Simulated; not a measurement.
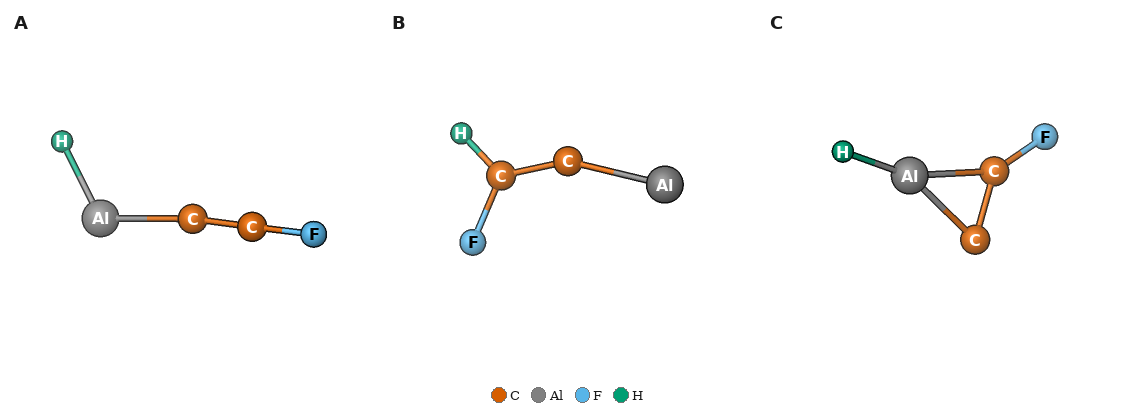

3 stationary structures of one formula. State: neutral, doublet. Geometries: PBE-D4/def2-SVP. Electronic energies: PBE-D4/def2-SVP, without zero-point energy. No frequency run is at hand to confirm each as a minimum.

> Which is lowest in energy, and by how much?

B is lowest (Cs); A lies 8.1 kcal/mol above it, C lies 18.5 kcal/mol above it (Cs).

Run times: 3 timed runs behind this (inputs of 5 atoms) needed 16 to 41 s of wall time each, on 2 threads of Arm Neoverse V1. The hosts were shared, and the program was a development build.
